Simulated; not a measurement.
## Electronic structure of C4H16BNSi2 (SMILES BN([SiH2][SiH3])C(C)(C)C) in real space

```xyz
24

B     0.2306   -0.7633   -1.9038
N    -0.2022   -0.3463   -0.6444
Si   -0.6508   -1.6978    0.4062
Si    1.2444   -2.8344    1.1790
C    -0.2545    1.0536   -0.1571
C     0.3402    2.0161   -1.1732
C    -1.7112    1.4398    0.0918
C     0.5476    1.1571    1.1388
H     0.2252   -1.9466   -2.1199
H     0.6015   -0.0116   -2.7530
H    -1.4149   -1.2041    1.5853
H    -1.5460   -2.6220   -0.3347
H     2.0641   -3.3235    0.0380
H     0.8491   -3.9990    2.0193
H     2.0854   -1.9238    2.0045
H    -0.2174    2.0108   -2.1107
H     0.3050    3.0271   -0.7619
H     1.3808    1.7728   -1.3954
H    -2.2852    1.3681   -0.8345
H    -2.1776    0.7912    0.8358
H    -1.7740    2.4674    0.4572
H     1.5913    0.8851    0.9667
H     0.5174    2.1793    1.5221
H     0.1461    0.5036    1.9174
```

Geometry: PBE0-D4/def2-TZVP.

All numbers below come from RKS PBE0-D4/def2-TZVPP.

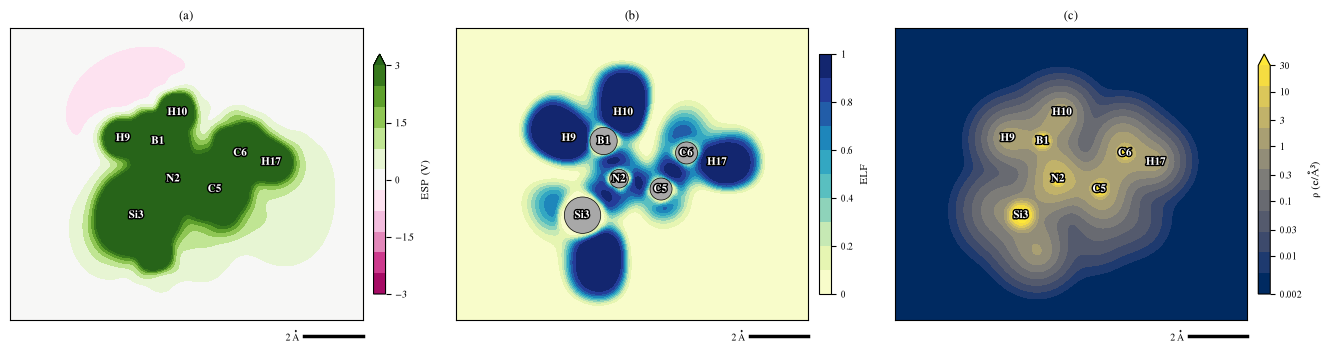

Figure 1. (a) molecular electrostatic potential; (b) electron localisation function; (c) electron density on the plane of atoms N2, B1 and H10. Grey discs cover the atomic cores in the ELF map.

### What do the fields say about this system?

- The section cuts through B, N, Si, C and H sites.
- B–N (1.40 Å): ρ is about 2 e/Å³ halfway; the ELF peaks at about 0.90 between the atoms (a polar covalent bond).
- C–N (1.48 Å): ρ is about 1.8 e/Å³ halfway; the ELF peaks at about 0.90 between the atoms, as expected for a shared electron pair.
- C–C (1.52 Å): ρ is about 1.7 e/Å³ halfway; the ELF peaks at about 0.95 between the atoms, as expected for a shared electron pair.
- Si–N (1.77 Å): ρ at the midpoint is about 1 e/Å³; the ELF peaks at about 0.90 between the atoms, as expected for a polar covalent bond.
- C–H (1.09 Å): ρ at the midpoint is about 2 e/Å³; the ELF climbs to about 1 towards the hydrogen, as it does in any bond to H: a covalent bond by its length.
- In this plane, outside the dense part of the molecule, the potential is most negative (−0.6 V) near H10.

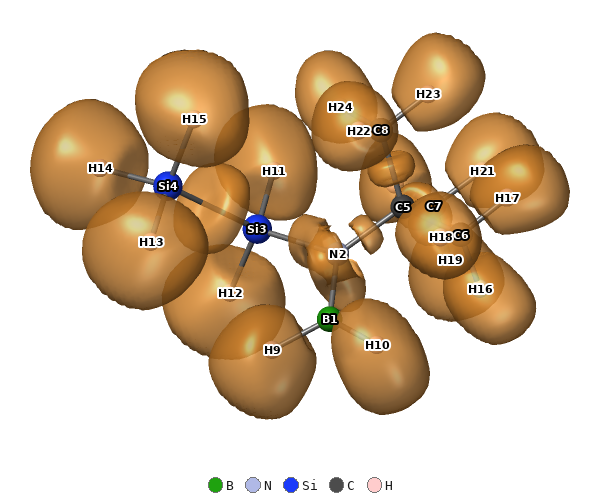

Figure 2. Isosurface of the ELF at 0.8 (orange), seen at a tilt. Only the valence region is drawn (cores and ρ < 0.01 e/Å³ removed).

### What do the ELF domains correspond to?

At this value the surface marks out three regions between bonded C–C atoms (shared pairs), one region between bonded C–N atoms (shared pairs), one region between bonded Si–Si atoms (shared pairs), 16 regions around hydrogen nuclei and one region on N in which the atom's valence shell and bonds are merged.

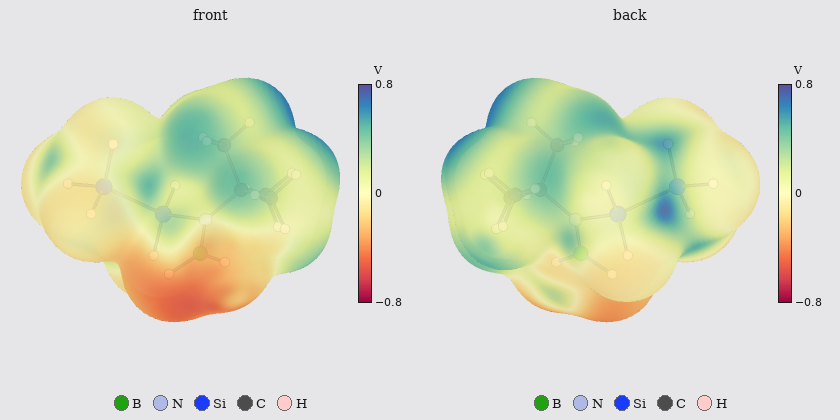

Figure 3. The molecular electrostatic potential painted on the density surface at 0.001 e/bohr³, seen from the front and from behind; red is negative and blue positive.

### Which sites attract a positive test charge, and which a negative one?

A positive charge is drawn to the negative regions and a negative charge to the positive ones. The most negative region (about −0.5 V) lies over H9 and H10, the most positive (about +0.7 V) over Si3, H17, H21 and H23.

Run time: the PBE0-D4/def2-TZVPP single point behind this (24 atoms in its input) needed 9 s on one NVIDIA H100 GPU, with 5 threads of AMD EPYC 7R13. Launch command: `dft run in.yaml --threads 5 --pin off --events-out ev --progress --plain --max-ram 66560MiB --backend cuda --devices 0, --max-vram 37GiB`. The host and GPU were shared, so the time is rough. The program was a development build.
